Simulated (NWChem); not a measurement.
ZnHCl: single-point calculation

System: ZnHCl.
Method: revPBE/cc-pVDZ, RKS (NWChem 7.3.0).

The run did not end well.

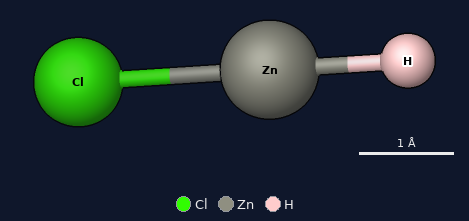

*The structure (ball-and-stick view, seen at a tilt). Sticks mark near contacts.*

Bond lengths as drawn: Cl–Zn 2.10 Å and H–Zn 1.52 Å.

The input:
```
START calc
memory stack 880 mb heap 220 mb global 1100 mb
GEOMETRY noautosym nocenter noautoz
Cl    -4.115810     3.207280    -0.190140
Zn    -2.489920     2.740130     1.057610
H     -1.314050     2.401650     1.959680
END
BASIS "ao basis" spherical bse
Cl library cc-pVDZ
Zn library cc-pVDZ
H library cc-pVDZ
END
DFT
xc revpbe cpbe96
grid fine
convergence energy 1e-08
maxiter 100
mulliken
print low
END
TASK dft energy
```

Command:
```bash
nwchem calc.nw > calc.out
```

Output:
```
Northwest Computational Chemistry Package (NWChem) 7.3.0
             --------------------------------------------------------

           Job information
           ---------------

    nwchem branch   = 7.3.0
    use scalapack   = T
    input           = calc.nw
    prefix          = calc.
    data base       = ./calc.db
    status          = startup
    nproc           =        1

           Memory information
           ------------------

    heap     =     28835840 doubles =      220.0 Mbytes
    stack    =    115343357 doubles =      880.0 Mbytes
    global   =    144179200 doubles =     1100.0 Mbytes (distinct from heap & stack)
    total    =    288358397 doubles =     2200.0 Mbytes
    verify   = yes
    hardfail = no

           Directory information
           ---------------------

  0 permanent = .
  0 scratch   = .

                                NWChem Input Module
                                -------------------

 Scaling coordinates for geometry "geometry" by  1.889725989
 (inverse scale =  0.529177249)

                             Geometry "geometry" -> ""
                             -------------------------

 Output coordinates in angstroms (scale by  1.889725989 to convert to a.u.)

  No.       Tag          Charge          X              Y              Z
 ---- ---------------- ---------- -------------- -------------- --------------
    1 Cl                  17.0000    -4.11581000     3.20728000    -0.19014000
    2 Zn                  30.0000    -2.48992000     2.74013000     1.05761000
    3 H                    1.0000    -1.31405000     2.40165000     1.95968000

      Atomic Mass
      -----------

      Cl                34.968850
      Zn                63.929100
      H                  1.007825

 Effective nuclear repulsion energy (a.u.)     141.3155005596

            Nuclear Dipole moment (a.u.)
            ----------------------------
        X                 Y               Z
 ---------------- ---------------- ----------------
  -275.8629934978   262.9162728802    57.5527388178

            XYZ format geometry
            -------------------
     3
 geometry
 Cl                   -4.11581000     3.20728000    -0.19014000
 Zn                   -2.48992000     2.74013000     1.05761000
 H                    -1.31405000     2.40165000     1.95968000

 ==============================================================================
                                internuclear distances
 ------------------------------------------------------------------------------
       center one      |      center two      | atomic units |  angstroms
 ------------------------------------------------------------------------------
    2 Zn               |   1 Cl               |     3.97230  |     2.10205
    3 H                |   2 Zn               |     2.87274  |     1.52019
 ------------------------------------------------------------------------------
                         number of included internuclear distances:          2
 ==============================================================================

 ==============================================================================
                                 internuclear angles
 ------------------------------------------------------------------------------
        center 1       |       center 2       |       center 3       |  degrees
 ------------------------------------------------------------------------------
    1 Cl               |   2 Zn               |   3 H                |   179.97
 ------------------------------------------------------------------------------
                            number of included internuclear angles:          1
 ==============================================================================

                      Basis "ao basis" -> "" (spherical)
                      -----
  [basis functions not shown]

 Summary of "ao basis" -> "" (spherical)
 ------------------------------------------------------------------------------
       Tag                 Description            Shells   Functions and Types
 ---------------- ------------------------------  ------  ---------------------
 Cl                         cc-pVDZ                  8       18   4s3p1d
 Zn                         cc-pVDZ                 15       43   6s5p3d1f
 H                          cc-pVDZ                  3        5   2s1p

  pbe96 is a nonlocal functional; adding pw91lda local functional.

                                 NWChem DFT Module
                                 -----------------

  Caching 1-el integrals
   Time after variat. SCF:     65.1

     ---------------------------------------------
      Total Density - Mulliken Population Analysis
     ---------------------------------------------

    Atom       Charge   Shell Charges
 -----------   ------   -------------------------------------------------------
    1 Cl  17    17.60   2.00  2.01  0.96  0.97  6.00  3.24  2.42  0.01
    2 Zn  30    29.29   2.00  2.00  2.00  0.00  0.90  0.11  6.00  6.00  0.18  0.06  0.05  9.54 -0.00  0.46  0.00
    3 H    1     1.11   0.63  0.47  0.01
   Time prior to 1st pass:     65.1

           Memory utilization after 1st SCF pass:
           Heap Space remaining (MW):        0.00                 112
          Stack Space remaining (MW):      115.34           115342884

   convergence    iter        energy       DeltaE   RMS-Dens  Diis-err    time
 ---------------- ----- ----------------- --------- --------- ---------  ------
 d= 0,ls=0.0,diis     1  -2240.0238020018 -2.38D+03  1.62D-02  4.95D-01    96.7
```

What the run reported:

| quantity | value |
| --- | --- |
| outcome | stopped at the time limit |
| hardware | 1 thread of Intel Xeon @ 2.90GHz (Ice Lake), 16 GiB of memory available, shared host |
| wall time | 1.7 min |
| peak memory | 0.16 GiB |

The run was cut off by its time limit, so the output is incomplete.
